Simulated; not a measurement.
# Nudged elastic band, with input and output: B2SiH3Br

- system: B2SiH3Br
- method: UKS B3LYP/def2-SVP

One setting was made poor on purpose. It belongs to a series of runs on one base structure; here: band between the two ends. Figures and captions count atoms from 1; the log counts them from 0 in places.

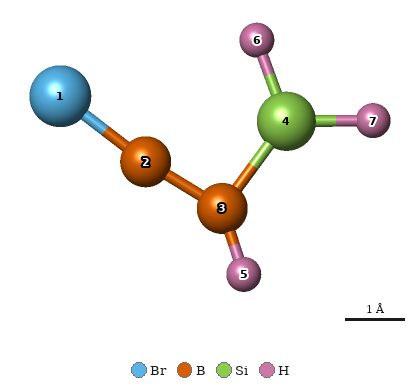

Fig. 1: The input geometry (ball-and-stick view, seen on its broad side; atoms are numbered from 1 in the order of the input).

## Input file
```yaml
crystal:
  periodic: [false, false, false]
  atoms:
    - { symbol: Br, position_ang: [-1.720245, -2.182457, 1.107548] }
    - { symbol: B, position_ang: [-0.193091, -1.328897, 0.504608] }
    - { symbol: B, position_ang: [0.981857, -0.483913, -0.026706] }
    - { symbol: Si, position_ang: [-0.058516, 1.042892, -0.371667] }
    - { symbol: H, position_ang: [2.160277, -0.588236, -0.215184] }
    - { symbol: H, position_ang: [-1.524533, 1.125237, -0.118602] }
    - { symbol: H, position_ang: [0.415451, 2.347273, -0.925697] }
magnetization:
  spin_polarized: true
basis:
  gaussian: { orbitals: def2-SVP }
hamiltonian:
  xc: b3lyp
neb:
  order_check: false
  images: 5
  f_tol: 0.05
  max_iterations: 60
  initial_path: linear
  final_atoms:
    - { symbol: Br, position_ang: [-1.39865191, -2.1111208, 1.02103482] }
    - { symbol: B, position_ang: [-0.34056988, -0.67219892, 0.298677] }
    - { symbol: B, position_ang: [1.19137054, -0.34126046, -0.11724837] }
    - { symbol: Si, position_ang: [0.14778165, 1.14465125, -0.44844654] }
    - { symbol: H, position_ang: [2.30209569, -0.76743039, -0.1793134] }
    - { symbol: H, position_ang: [-0.65668707, 2.37349929, -0.73149524] }
    - { symbol: H, position_ang: [-1.18413902, 0.30575903, 0.11109171] }
```

Machine: 2 threads of Intel Xeon (Sapphire Rapids), 16 GiB of memory available, shared host.

Launched with:
```bash
dft run input.yaml --threads 2 --pin off --max-ram 3072MiB --backend cpu --events-out ev --progress --plain --runs-dir out
```

## Output
```
Engine: dft, x86_64-unknown-linux-gnu
Functional definition: B3LYP
  parameter a0 = 0.2
  parameter ax = 0.72
  parameter ac = 0.81
  exchange = (1 - a0 - ax)*slater_x + ax*b88_x + a0*exact_x
  correlation = (1 - ac)*vwn_rpa_c + ac*lyp_c
995 factors; integrals over basis functions are off by at most 4.8e-4 eV
mean field evaluation 1: about -79306.8539 eV, gradient 3.0e1 eV
mean field evaluation 2: about -79295.2810 eV, gradient 4.6e1 eV
mean field evaluation 4: about -79312.8630 eV, gradient 6.1e0 eV
mean field evaluation 8: about -79313.1769 eV, gradient 1.0e-1 eV
mean field evaluation 16: about -79313.1770 eV, gradient 5.6e-5 eV
mean field -79313.17702981 eV, -2914.7054954433 hartree, gradient 5.6e-5 eV, S^2 0.000000; 1 other end points of the search recorded, 0 dependent functions left out
the calculation of the forces begins
reference -79313.17727817 eV, -2914.7055045703 hartree; 31, 31 occupied and 62, 62 virtual orbitals, 995 factors
995 factors; integrals over basis functions are off by at most 9.2e-4 eV
mean field evaluation 32: about -79313.2732 eV, gradient 1.8e-4 eV
mean field -79313.27321904 eV, -2914.7090303322 hartree, gradient 4.8e-5 eV, S^2 0.000000; 0 other end points of the search recorded, 0 dependent functions left out
[... from here on the field's lines of each further geometry are left out, up to the last ...]
NEB iter   1: max|band force component| = 2.789e0 eV/Å  barrier→ = 1.5659 eV  barrier← = 1.6620 eV  Δτ_max = 0.1986 Å  (397 SCF iters)
NEB iter   2: max|band force component| = 9.378e-1 eV/Å  barrier→ = 1.1637 eV  barrier← = 1.2599 eV  Δτ_max = 0.1943 Å  (206 SCF iters)
NEB iter   3: max|band force component| = 8.793e-1 eV/Å  barrier→ = 1.0962 eV  barrier← = 1.1924 eV  Δτ_max = 0.2000 Å  (189 SCF iters)
NEB iter   4: max|band force component| = 7.450e-1 eV/Å  barrier→ = 1.0374 eV  barrier← = 1.1336 eV  Δτ_max = 0.2000 Å  (194 SCF iters)
NEB iter   5: max|band force component| = 1.025e0 eV/Å  barrier→ = 0.8878 eV  barrier← = 0.9839 eV  Δτ_max = 0.0980 Å  (204 SCF iters)
NEB iter   6: max|band force component| = 4.213e-1 eV/Å  barrier→ = 0.8428 eV  barrier← = 0.9390 eV  CI = image 3  Δτ_max = 0.0999 Å  (209 SCF iters)
NEB iter   7: max|band force component| = 3.451e-1 eV/Å  barrier→ = 0.9630 eV  barrier← = 1.0591 eV  CI = image 3  Δτ_max = 0.0998 Å  (191 SCF iters)
NEB iter   8: max|band force component| = 3.171e-1 eV/Å  barrier→ = 1.0332 eV  barrier← = 1.1294 eV  CI = image 3  Δτ_max = 0.0997 Å  (185 SCF iters)
NEB iter   9: max|band force component| = 3.382e-1 eV/Å  barrier→ = 1.0454 eV  barrier← = 1.1416 eV  CI = image 3  Δτ_max = 0.0992 Å  (187 SCF iters)
NEB iter  10: max|band force component| = 3.229e-1 eV/Å  barrier→ = 1.0426 eV  barrier← = 1.1388 eV  CI = image 3  Δτ_max = 0.1977 Å  (174 SCF iters)
NEB iter  11: max|band force component| = 3.658e-1 eV/Å  barrier→ = 1.0422 eV  barrier← = 1.1384 eV  CI = image 3  Δτ_max = 0.1989 Å  (183 SCF iters)
NEB iter  12: max|band force component| = 2.578e-1 eV/Å  barrier→ = 1.0420 eV  barrier← = 1.1382 eV  CI = image 3  Δτ_max = 0.1986 Å  (171 SCF iters)
NEB iter  13: max|band force component| = 1.262e-1 eV/Å  barrier→ = 1.0418 eV  barrier← = 1.1380 eV  CI = image 3  Δτ_max = 0.1980 Å  (168 SCF iters)
NEB iter  14: max|band force component| = 1.515e-1 eV/Å  barrier→ = 1.0417 eV  barrier← = 1.1379 eV  CI = image 3  Δτ_max = 0.1004 Å  (168 SCF iters)
NEB iter  15: max|band force component| = 1.347e-1 eV/Å  barrier→ = 1.0416 eV  barrier← = 1.1378 eV  CI = image 3  Δτ_max = 0.0626 Å  (162 SCF iters)
NEB iter  16: max|band force component| = 1.265e-1 eV/Å  barrier→ = 1.0416 eV  barrier← = 1.1378 eV  CI = image 3  Δτ_max = 0.0157 Å  (159 SCF iters)
the calculation of the forces begins
reference -79313.07524820 eV, -2914.7017550381 hartree; 31, 31 occupied and 62, 62 virtual orbitals, 995 factors
995 factors; integrals over basis functions are off by at most 4.0e-4 eV
mean field evaluation 864: about -79311.4210 eV, gradient 9.6e-1 eV
mean field evaluation 896: about -79311.9640 eV, gradient 7.9e-1 eV
mean field -79312.13548934 eV, -2914.6672195368 hartree, gradient 2.3e-5 eV, S^2 1.010834; 5 other end points of the search recorded, 0 dependent functions left out
the calculation of the forces begins
reference -79312.13574337 eV, -2914.6672288723 hartree; 31, 31 occupied and 62, 62 virtual orbitals, 995 factors
NEB iter  17: max|band force component| = 2.228e-2 eV/Å  barrier→ = 1.0415 eV  barrier← = 1.1377 eV  CI = image 3  Δτ_max = 0.0000 Å  (422 SCF iters)
```

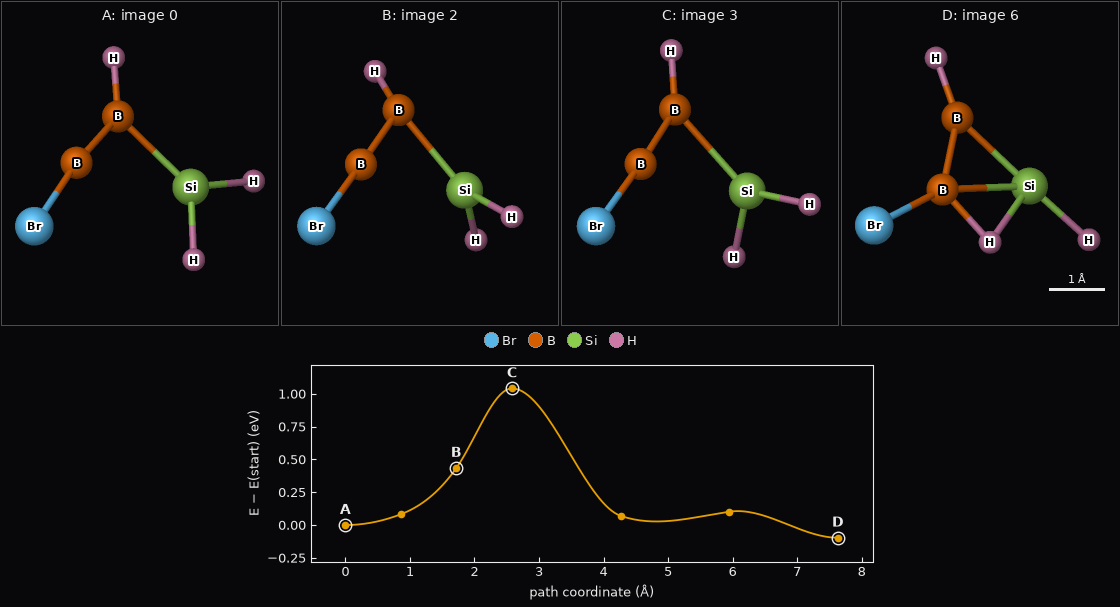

Fig. 2: Images of the last band (counted from 0; ball-and-stick, seen at a tilt) above the energy along the path; the line is a cubic interpolation that uses the forces. The highest image is number 3, 1.042 eV above the start and 1.138 eV above the end (the climbing image); the end lies 0.096 eV below the start. The path is 7.63 Å long. The band converged in 17 iterations.

```
Total energy: -79312.13574337 eV, -2914.6672288723 hartree
Atom 0 at    -1.006567    -1.114645     2.415081 Å, force     0.000001     0.001062    -0.001863 eV/Å
Atom 1 at     0.064892    -0.849947     0.913005 Å, force     0.002412    -0.002549     0.003459 eV/Å
Atom 2 at     1.000417    -0.685491    -0.319094 Å, force    -0.001909    -0.000915    -0.000596 eV/Å
Atom 3 at    -0.241010     0.831538    -0.712239 Å, force     0.000757     0.002930    -0.002993 eV/Å
Atom 4 at     1.959482    -1.090672    -0.913701 Å, force    -0.000541     0.000592     0.000716 eV/Å
Atom 5 at    -1.575598     0.666518    -1.358968 Å, force    -0.000202    -0.000526     0.000259 eV/Å
Atom 6 at    -0.140417     2.174598    -0.069784 Å, force    -0.000517    -0.000596     0.001018 eV/Å
Dipole moment:    -0.169557     0.106708     0.063764 e Å
this run last wrote the band of iteration 17 to [file]
```

## The last band as extended XYZ (Å, eV, eV/Å)
```
7
Properties=species:S:1:pos:R:3:forces:R:3 image=0 energy=-79313.17703
Br   -1.7202   -2.1825    1.1075    0.0022  -0.0009  -0.0006
B    -0.1931   -1.3289    0.5046   -0.0098  -0.0025   0.0029
B     0.9819   -0.4839   -0.0267    0.0064   0.0030  -0.0023
Si   -0.0585    1.0429   -0.3717    0.0026  -0.0033   0.0039
H     2.1603   -0.5882   -0.2152   -0.0006   0.0025  -0.0013
H    -1.5245    1.1252   -0.1186   -0.0008   0.0020  -0.0013
H     0.4155    2.3473   -0.9257   -0.0001  -0.0008  -0.0013
7
Properties=species:S:1:pos:R:3:forces:R:3 image=1 energy=-79313.09455
Br   -1.5459   -1.8241    1.6603   -0.0289  -0.0496  -0.0465
B    -0.1435   -1.1890    0.6226   -0.0040  -0.0267  -0.0019
B     0.9466   -0.6220   -0.3073    0.0021   0.0155   0.0294
Si   -0.1126    0.9251   -0.5160    0.0022   0.0068   0.0049
H     2.1451   -0.6174   -0.3307    0.0019   0.0302   0.0266
H    -1.6018    0.9281   -0.5427   -0.0167   0.0127   0.1130
H     0.3733    2.3312   -0.6320    0.0434   0.0111  -0.1255
7
Properties=species:S:1:pos:R:3:forces:R:3 image=2 energy=-79312.74176
Br   -1.2746   -1.4316    2.0979   -0.0538  -0.1159  -0.1075
B    -0.0767   -1.0123    0.7313   -0.0503  -0.0751  -0.0936
B     0.9035   -0.7295   -0.4430   -0.0997  -0.0493  -0.1303
Si   -0.1628    0.8460   -0.6032    0.0091  -0.0433   0.0439
H     2.0972   -0.7966   -0.5389    0.0739   0.2205   0.2730
H    -1.6038    0.7900   -0.9824   -0.1357  -0.0188   0.3876
H     0.1784    2.2660   -0.3074    0.2564   0.0819  -0.3730
7
Properties=species:S:1:pos:R:3:forces:R:3 image=3 energy=-79312.13549
Br   -1.0066   -1.1146    2.4151    0.0000   0.0011  -0.0019
B     0.0649   -0.8499    0.9130    0.0024  -0.0025   0.0035
B     1.0004   -0.6855   -0.3191   -0.0019  -0.0009  -0.0006
Si   -0.2410    0.8315   -0.7122    0.0008   0.0029  -0.0030
H     1.9595   -1.0907   -0.9137   -0.0005   0.0006   0.0007
H    -1.5756    0.6665   -1.3590   -0.0002  -0.0005   0.0003
H    -0.1404    2.1746   -0.0698   -0.0005  -0.0006   0.0010
7
Properties=species:S:1:pos:R:3:forces:R:3 image=4 energy=-79313.10643
Br   -0.3256   -0.6635    2.8224    0.0456   0.0301   0.0269
B     0.3858   -0.6890    1.1087    0.0217   0.0071   0.0209
B     0.9492   -0.5917   -0.3219   -0.0140   0.0180  -0.0039
Si   -0.3818    0.6807   -0.7331    0.0006  -0.0135   0.0037
H     1.4581   -1.3228   -1.1231   -0.0546  -0.0324  -0.0117
H    -1.0686    0.8726   -2.0427    0.0856   0.0543  -0.1005
H    -0.9559    1.6457    0.2439   -0.0849  -0.0637   0.0647
7
Properties=species:S:1:pos:R:3:forces:R:3 image=5 energy=-79313.07500
Br    0.4057   -0.0111    2.8923   -0.0722  -0.0622   0.0185
B     0.5329   -0.5273    1.1136    0.0171  -0.0064  -0.0134
B     0.5810   -0.9417   -0.3731    0.0577   0.0553   0.0162
Si   -0.6209    0.4552   -0.7656    0.0094   0.0222   0.0211
H     1.4833   -1.2626   -1.0961   -0.0125   0.0144  -0.0226
H    -0.5733    1.3715   -1.9486   -0.0877  -0.1191  -0.0170
H    -1.7476    0.8479    0.1317    0.0883   0.0957  -0.0028
7
Properties=species:S:1:pos:R:3:forces:R:3 image=6 energy=-79313.27322
Br   -1.4932   -2.0437    1.0229   -0.0015  -0.0013   0.0008
B    -0.3702   -0.6548    0.3006    0.0025  -0.0041   0.0007
B     1.1789   -0.3882   -0.0975   -0.0108   0.0104  -0.0012
Si    0.1986    1.1336   -0.4582    0.0075  -0.0085   0.0026
H     2.2729   -0.8578   -0.1399    0.0015   0.0011  -0.0012
H    -0.5534    2.3897   -0.7649   -0.0005  -0.0026   0.0004
H    -1.1724    0.3531    0.0914    0.0014   0.0051  -0.0021
```

## Results in brief

| quantity | value |
| --- | --- |
| outcome | converged |
| highest image above the start | 1.042 eV |
| highest image above the end | 1.138 eV |
| wall time | 3.7 min (CPU time 7.2 min) |
| peak memory | 0.34 GiB |

## Remarks

A deliberately poor setting: straight start. ⟨S²⟩ is 1.01 against 0.00 for a pure state: the solution is spin-contaminated. Whether the highest image is a saddle point, and of what order, was not checked.
